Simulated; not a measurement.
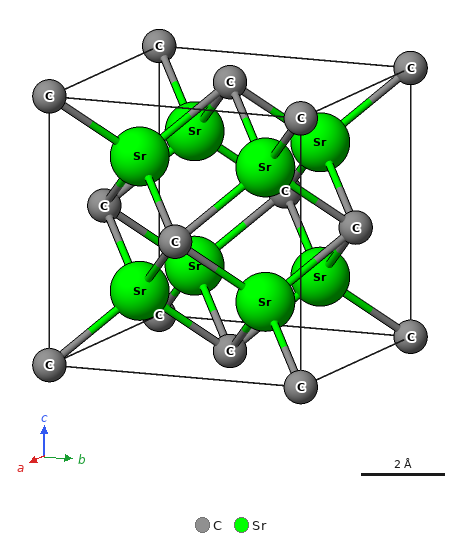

Fig. 1: The structure as given in the input (ball-and-stick view of the cell 4 times as large as that of the calculation, set on its symmetry axes, seen slightly off an axis). An atom can appear more than once, as a periodic image.

Run report: Sr$_{2}$C, single-point calculation

System: Sr$_{2}$C (Fm-3m, 3 atoms in the cell).
Method: DFT PBEsol, scalar-relativistic, plane waves, PAW, no spin polarisation.

The program's output:
```
Engine: dft, x86_64-unknown-linux-gnu
Pseudopotentials: kind: paw
Pseudopotential: C, paw, valence charge 4, recommended cutoff 420 eV (normal), C.paw
Pseudopotential: Sr, paw, valence charge 10, recommended cutoff 420 eV (normal), Sr.paw
Functional definition: PBEsol
  exchange = pbesol_x
  correlation = pbesol_c
Crystal: 3 atoms, lattice volume = 73.911 Å³
Basis set: ecut = 420 eV, 1459 PW (Γ), exchange–correlation on 64×64×64 points (8 copies of the dense FFT grid, shifted against one another)
Bands: 16, of which v1, the nominal top of the filled ones, is band 12 counted from 1 (11 counted from 0)
Symmetry: 48 space group operations
Space group: Fm-3m (ITA 225), of the structure as read, at distance tolerance 4.2e-5 Å
k-points: 8 of 64
Non-local potential: C, projectors of the file, l = 0: 2, l = 1: 2, l = 2: 1
Non-local potential: Sr, projectors of the file, l = 0: 3, l = 1: 2, l = 2: 2
PAW form: soft (Blöchl's): semilocal exchange-correlation on the pseudo side does not see the compensation charge
PAW frozen core: C, regenerated for the run's functional, and the local potential with it (the file was generated under x = pbe(κ = 0.804, μ = 0.2195149727645171), c = pbe(β = 0.06672455060314922))
PAW frozen core: Sr, regenerated for the run's functional, and the local potential with it (the file was generated under x = pbe(κ = 0.804, μ = 0.2195149727645171), c = pbe(β = 0.06672455060314922))
PAW one-centre angular grid: C, 110 points (default); XC on 64 Gauss nodes
PAW one-centre angular grid: Sr, 110 points (default); XC on 64 Gauss nodes
Initial density: superposition of atomic densities (neutral atoms: chi_scale 0, normalization atom), corrected by the library's trained network
Initial wavefunctions: pseudopotential atomic-orbital guess
Functional: x = pbesol(κ = 0.804, μ = 0.12345679012345678), c = pbesol(β = 0.046)
SCF iter   1: F=—  HF=-7229.398011 eV  |F-HF|=—  |Δ(HF+E_count)|=         —  Δρ=7.73e-3  dr2=8.79e-2  ethr=1.77e-3  ⟨swp⟩=9.4  Hψ=867  notcnv=0
preconditioner: auto → none  [insulator: Δε(μ)=0.103 eV  Ē_g=13.852 eV  σ=0.050 eV  W_gap=0.66  n_scr=14 (ndim 8)  ℏωp=19.3 eV  f_vac=0.000  D(μ)=2.03/eV (n_scr^D=14)  ε∞_Penn≈2.9]
SCF iter   2: F=—  HF=-7229.388626 eV  |F-HF|=—  |Δ(HF+E_count)|=   9.39e-3  Δρ=2.17e-3  dr2=8.70e-3  ethr=3.66e-4  ⟨swp⟩=1.9  Hψ=203  notcnv=0
SCF iter   3: F=—  HF=-7229.388094 eV  |F-HF|=—  |Δ(HF+E_count)|=   5.32e-4  Δρ=1.14e-3  dr2=1.33e-3  ethr=3.63e-5  ⟨swp⟩=2.0  Hψ=143  notcnv=0
SCF iter   4: F=—  HF=-7229.388055 eV  |F-HF|=—  |Δ(HF+E_count)|=   3.89e-5  Δρ=2.71e-4  dr2=9.00e-5  ethr=5.53e-6  ⟨swp⟩=2.0  Hψ=159  notcnv=0
SCF iter   5: F=—  HF=-7229.388053 eV  |F-HF|=—  |Δ(HF+E_count)|=   2.49e-6  Δρ=6.11e-5  dr2=3.11e-6  ethr=3.75e-7  ⟨swp⟩=1.2  Hψ=145  notcnv=0
SCF iter   6: F=—  HF=-7229.388054 eV  |F-HF|=—  |Δ(HF+E_count)|=   7.36e-7  Δρ=1.89e-5  dr2=4.57e-7  ethr=1.29e-8  ⟨swp⟩=2.4  Hψ=204  notcnv=0
SCF iter   7: F=-7229.388053 eV  HF=-7229.388053 eV  |F-HF|=1.79e-9  |Δ(HF+E_count)|=   2.44e-8  Δρ=1.57e-6  dr2=2.55e-9  ethr=4.17e-10  ⟨swp⟩=6.2  Hψ=628  notcnv=0
SCF 1 converged in 7 iterations: F = -7229.388053 eV  dr2 = 2.55e-9
  greatest PAW one-centre occupation: 0.987 electrons in one spin orbital (limit 2), on the Sr atom at site 2 (counted from 0), in its partial waves of l = 0
```

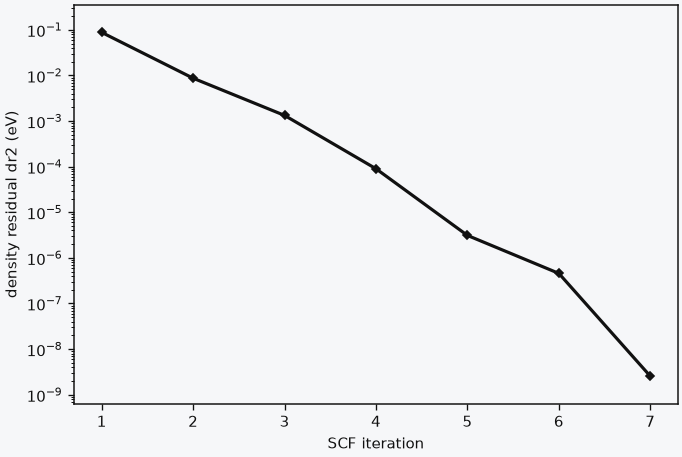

Fig. 2: Convergence of the self-consistent field: density residual dr2 against the SCF iteration. The residual falls at every step.

```
SCF converged after 7 iterations
Free energy (F): -7229.388053 eV
Harris-Foulkes:  -7229.388053 eV  (|F-HF|=1.79e-9)
Internal energy: -7229.384384 eV  (E = F + TS)
E sigma→0 (E₀):  -7229.386219 eV
Entropy (-TS):   -0.003670 eV (-1.223 meV/atom)
Fermi energy:    8.386723 eV
--- Per-component energies (eV) ---
  E_band       = -165.906187
  E_kinetic    = 573.779866
  E_local      = -1334.808901  (includes V_loc(G=0)·N_el)
  E_nonlocal   = 433.502082
  E_hartree    = 315.567217
  E_xc         = -390.045043
  E_vxc        = -381.194704  (∫ρ·V_xc dr)
  E_paw        = -5383.131651  (= ΣΔE_a)
  E_vpaw       = -88.319438  (= ΣTr[D̂ρ^β])
  E_aug_tail   = 0.000002  (compensation charges beyond the density's cutoff)
  E_ewald      = -1444.537751
  E_core_change = 0.289795  (= ΣΔE_core)
  E_smearing   = -0.003670  (= −TS)
  E_closure    = 0.000000  (closes the sum)
  Σ components = -7229.388053   (vs F -7229.388053, Δ=0.00e0)
--- Forces (eV/Å), atoms counted from 1 ---
  atom   1  C     -0.00000000     0.00000000     0.00000000
  atom   2  Sr    -0.00000000    -0.00000000     0.00000000
  atom   3  Sr    -0.00000000    -0.00000000    -0.00000000
  max |Σ_I F_I| component: 2.04e-16 eV/Å
--- Stress (GPa, compression-positive) ---
       -0.992522      -0.000000       0.000000
       -0.000000      -0.992522       0.000000
        0.000000       0.000000      -0.992522
  P = ⅓ Tr σ = -0.9925 GPa (-9.925 kbar)
--- Band table (eV; the first three rows and the last of 8) ---
  k-point 0: bands = ["-26.7653", "-26.4628", "-9.0583", "-9.0583", "-9.0583", "-8.3478", "-8.3478", "-8.3478", "0.1100", "6.9210", "6.9210", "6.9210", "8.3604", "9.6645", "9.6645", "13.6247"]
  k-point 1: bands = ["-26.7198", "-26.5059", "-9.0061", "-8.9712", "-8.9712", "-8.5268", "-8.4703", "-8.4703", "0.4085", "6.4779", "7.3027", "7.3027", "10.2019", "10.2019", "10.2086", "12.1069"]
  k-point 2: bands = ["-26.6117", "-26.6116", "-8.8509", "-8.8020", "-8.7447", "-8.7447", "-8.7320", "-8.7320", "0.6754", "6.7684", "7.7761", "7.7761", "10.3905", "11.1298", "11.1298", "12.0751"]
  k-point 7: bands = ["-26.6096", "-26.6096", "-9.3620", "-9.3144", "-8.7570", "-8.7570", "-8.1946", "-8.1931", "0.7658", "7.2827", "7.2827", "8.2792", "8.5340", "11.1029", "11.1029", "12.3547"]
```

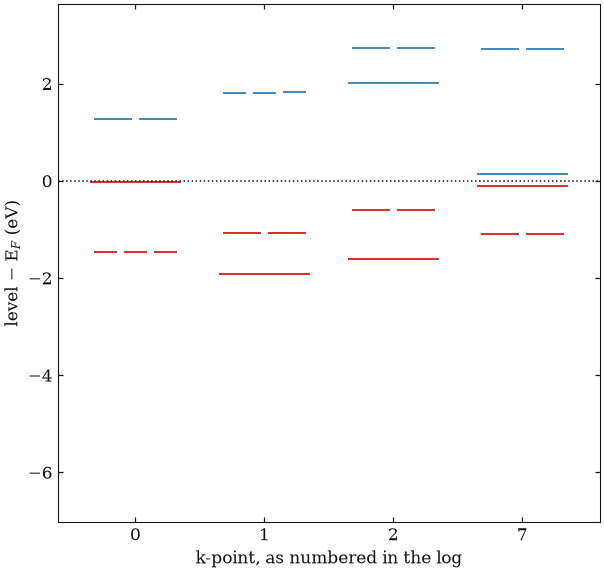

Fig. 3: Kohn–Sham levels near the Fermi level (dotted) at the few k-points that the log prints; levels within 0.02 eV of each other stand side by side. The system is metallic on the full mesh.

The run was set up as follows.

Input:
```yaml
crystal:
  lattice:
    - [0.0, 3.3308877387, 3.3308877387]
    - [3.3308877387, 0.0, 3.3308877387]
    - [3.3308877387, 3.3308877387, 0.0]
  atoms:
    - { symbol: C, position: [0.0, 0.0, 0.0] }
    - { symbol: Sr, position: [0.25, 0.25, 0.25] }
    - { symbol: Sr, position: [0.75, 0.75, 0.75] }
basis:
  ecutwfc: 420
kpoints:
  mp_grid: { grid: [4, 4, 4] }
hamiltonian:
  xc: pbesol
scf:
  occupations: { method: gaussian, width: 0.05 }
output:
  forces: true
  stress: true
  eigenvalues: true
```

Command:
```bash
dft run input.yaml --threads 1 --pin off --max-ram 1228MiB --backend cpu --events-out ev --progress --plain --runs-dir out
```

Results in brief:

```csv
quantity,value
outcome,converged
space group (tolerance 0.01 Å),Fm-3m (225)
electrons treated,24
free energy,−7229.3881 eV
Fermi energy,8.387 eV
gap on the k-point mesh,none (metallic)
pressure,−0.99 GPa
largest force (length of the vector),under 0.001 eV/Å
hardware,"1 thread of Intel Xeon (Emerald Rapids), 144 GiB of memory available, shared host"
wall time,0.68 s
peak memory,0.34 GiB
```
